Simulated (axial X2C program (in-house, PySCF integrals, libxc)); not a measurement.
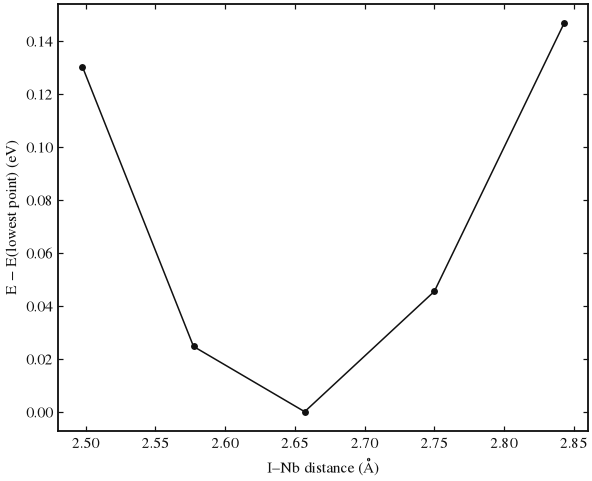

Figure 1. Energy at 5 bond lengths, for one set of occupations held fixed; the line joins the points. A polynomial of degree 3 through 5 points gives rₑ = 2.646 Å, ωₑ = 222.2 cm⁻¹ and Bₑ = 0.04489 cm⁻¹. The minimum lies 2.97 eV below I + Nb, each computed as one determinant at the same level.

## Relativistic diatomic calculation for INb

- system: INb, single determinant with Ω = 3.
- method: PBE0, two-component X2C with atomic mean-field Coulomb and Gaunt terms, I dyall-cv3z, Nb dyall-cv3z (cores contracted) (axial X2C program (in-house, PySCF integrals, libxc))

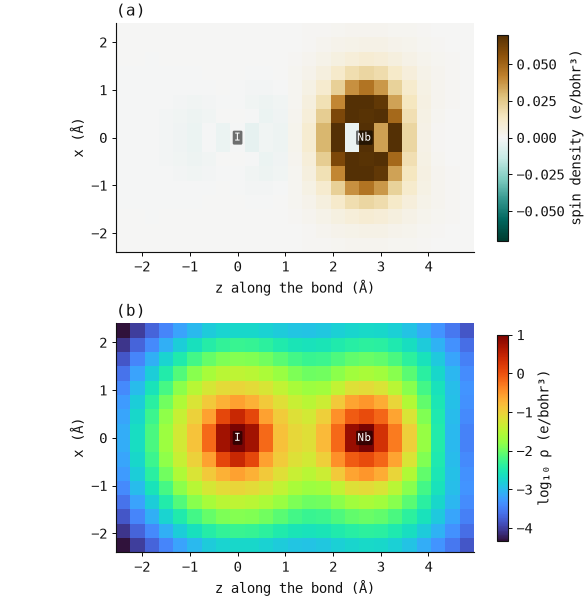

Figure 2. (a) spin density; (b) electron density on a logarithmic scale, in a plane that holds the axis, at 2.66 Å, on points 0.3 Å apart (one half computed, the other mirrored); the structure near the nuclei is finer than these points.

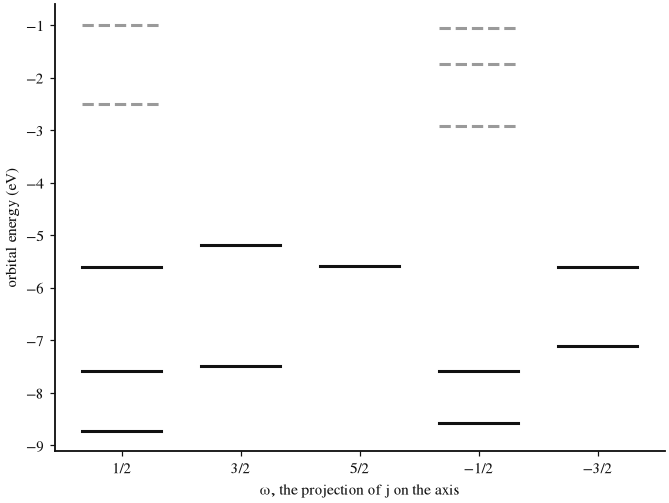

Figure 3. Orbital energies near the frontier at 2.66 Å, filled (solid) and empty (dashed). The highest filled spinor (3/2; 69 % Nb d, 20 % I p) lies at −5.19 eV, the lowest empty one (−1/2; 83 % Nb d, 7 % I p) at −2.92 eV.

These pictures come from the run below.

Input:
```
{"zs": [53, 41], "q": 0, "bas": ["dyall-cv3z", "dyall-cv3z"], "levels": ["PBE0", "HF", "TPSS"], "cc": true, "r0": 2.8, "thr": -1.0, "nmax": 90, "npts": 10, "nst": 2, "ntry": 6}
```

The line is the task of a batch: nuclear charges, charge, bases, the levels to run, a first guess of the distance and further settings. This report covers PBE0 with spin-orbit coupling. The log is that of the reference distance 2.657 Å.

The run was one of a batch that the task file lists, launched with:
```bash
python <driver script> task.json out
```

The program's output:
```
two-component X2C + atomic mean field  PBE0
basis functions 278  fitting functions 1331  grid points 5802
iter        total energy     max residual
   1     -10929.994718824     1.03e+00
   2     -10930.050075700     1.25e-03
   3     -10930.050086647     9.65e-04
   4     -10930.050088707     2.20e-04
   5     -10930.050089371     1.68e-04
   6     -10930.050089577     3.54e-05
   7     -10930.050089591     1.23e-05
   8     -10930.050089594     6.72e-06
converged
one-electron -15878.71567978  Coulomb 4824.40320522  exact exchange -74.50059099  xc functional -227.94804121  nuclear repulsion 432.78211492  atomic mean-field constant -6.07109775
```

The points of the curve:

```
R (Å)    E (hartree)  dipole (D; origin at the first atom, positive when the second is positive)  highest filled (eV)  lowest empty (eV)
2.498  −10930.045303                                                                        3.52                −4.94              −2.74
2.577  −10930.049184                                                                        3.86                −5.07              −2.83
2.657  −10930.050090                                                                        4.22                −5.19              −2.92
2.750  −10930.048420                                                                        4.66                −5.32              −3.02
2.843  −10930.044703                                                                        5.11                −5.44              −3.11
```

Results in brief:

- outcome: converged
- bond length rₑ: 2.646 Å
- ωₑ: 222.2 cm⁻¹
- energy at the minimum: −10930.05011 hartree
- depth below the fragments: 2.97 eV
- hardware: 1 thread of INTEL XEON PLATINUM @ 2.30GHz (Emerald Rapids), 24 GiB of memory available, shared host
- wall time: 17 s
- peak memory: 0.9 GiB

Remarks:

Caveats: 5 of the 10 points asked for were kept.
